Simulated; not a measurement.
## Electronic structure of AlBFH₃OS in real space

Input file:

```
crystal:
  periodic: [false, false, false]
  atoms:
    - {symbol: O, position_ang: [-0.584068, 1.982852, 0.426894]}
    - {symbol: Al, position_ang: [0.533238, 0.838638, -0.117373]}
    - {symbol: S, position_ang: [0.881894, -1.008201, 1.172492]}
    - {symbol: B, position_ang: [-0.121410, -1.624574, -0.119442]}
    - {symbol: F, position_ang: [-0.509728, -0.638921, -1.050964]}
    - {symbol: H, position_ang: [-1.200855, 1.848459, 1.143173]}
    - {symbol: H, position_ang: [1.619122, 1.261143, -1.164659]}
    - {symbol: H, position_ang: [-0.525993, -2.716494, -0.345822]}
basis:
  gaussian: {orbitals: def2-TZVPP}
hamiltonian: {xc: pbe0, dispersion: d4}
output: {orbitals: {seedname: orbitals}}
```

Launched as:

```sh
dft run in.yaml --threads 2 --pin off --events-out ev --progress --plain --max-ram 4352MiB
```

Geometry: PBE0-D4/def2-TZVP.

Theory: RKS PBE0-D4/def2-TZVPP.

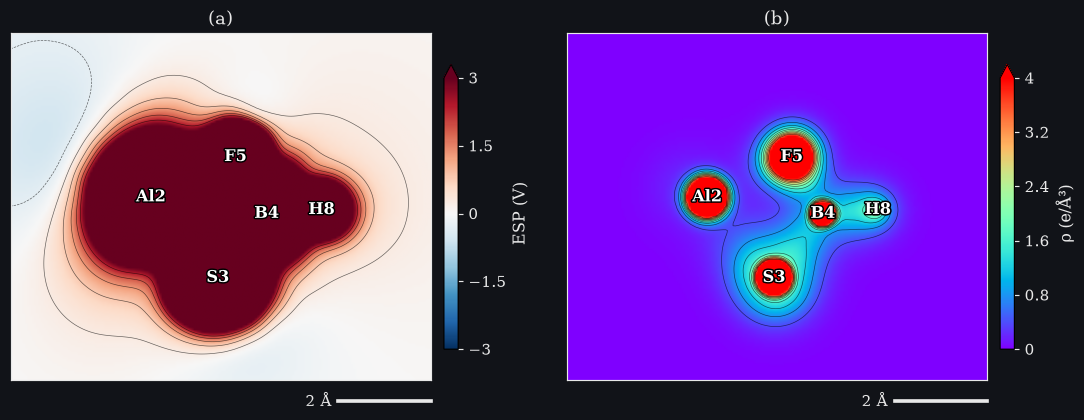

Figure 1. (a) electrostatic potential; (b) total electron density on the plane of atoms S3, B4 and H8.

What does the map show?

Answer.
- The section cuts through Al, S, B, F and H sites.
- B–F (1.41 Å): the density is about 1.7 e/Å³ at the midpoint.
- B–S (1.75 Å): ρ at the midpoint is about 1.3 e/Å³.
- Al–F (2.04 Å): ρ is about 0.34 e/Å³ halfway.
- Al–S (2.28 Å): ρ at the midpoint is about 0.58 e/Å³.
- B–H (1.19 Å): the density is about 1.4 e/Å³ at the midpoint.
- In this plane, outside the dense part of the molecule, the potential is most negative (−0.6 V) near O1, which lies off the plane.

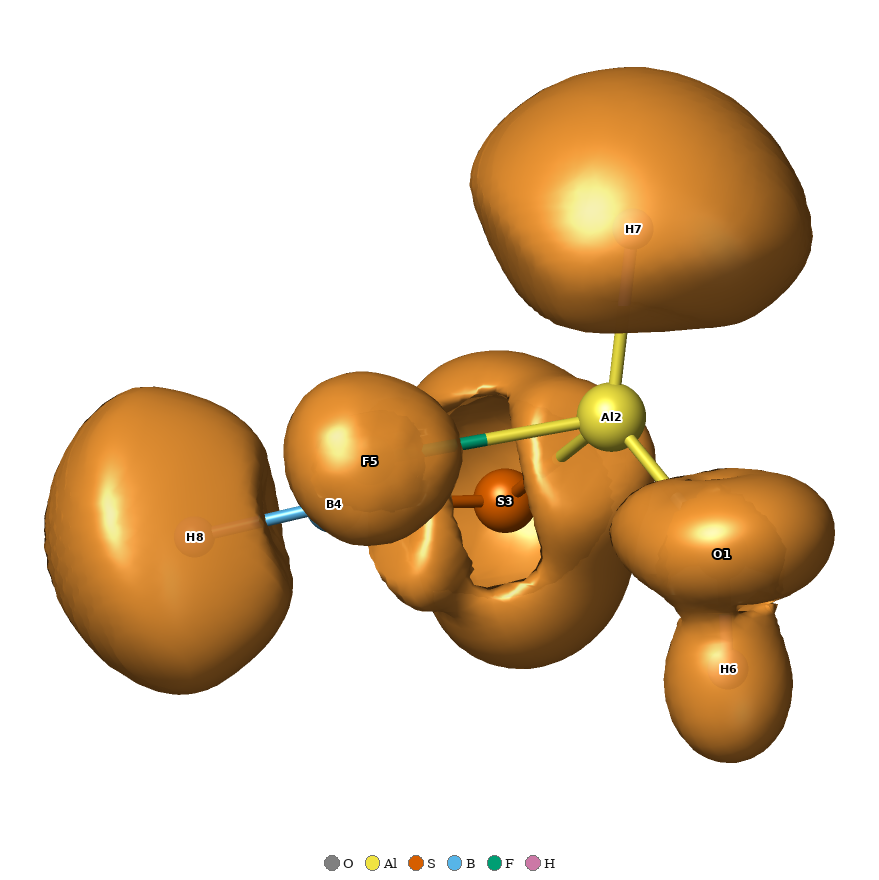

Figure 2. Isosurface of the electron localisation function at 0.8 (orange), seen at a tilt. Core shells and regions of very low density are left out.

What do the ELF domains correspond to?

Answer. At this value the surface marks out two regions around hydrogen nuclei, one region on F in which the atom's valence shell and bonds are merged, one region on S in which the atom's valence shell and bonds are merged and one joined region spread over several atoms (H, O), in which their bonds and any lone pairs are merged. Along the contacts the grid gives the following. B–F (1.41 Å): the ELF peaks at about 0.85 between the atoms (a shared but strongly polarised pair). Al–O (1.69 Å): the ELF peaks at about 0.85 in the valence shell of O, 0.6 Å from its nucleus, and is about 0.50 at the midpoint.

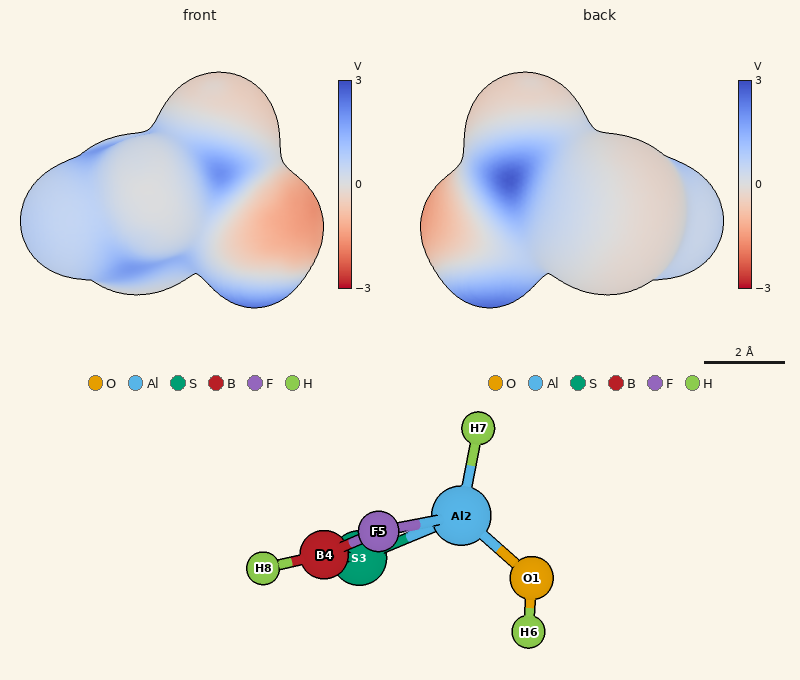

Figure 3. The electrostatic potential painted on the density surface at 0.002 e/bohr³, seen from the front and from behind; red is negative and blue positive. The bare structure is drawn below in the same view.

Where is the surface potential most negative and most positive?

Answer. The most negative region (about −1.5 V, or −35 kcal/mol for a unit charge) lies over O1, the most positive (about +2.6 V, or +60 kcal/mol for a unit charge) over Al2. O1 is a likely acceptor of a hydrogen bond.

Time and hardware: the PBE0-D4/def2-TZVPP single point behind this (8 atoms in its input) needed 4.5 s (wall time) on 2 threads of Arm Neoverse V1. The host was shared with other jobs. The program was a development build.
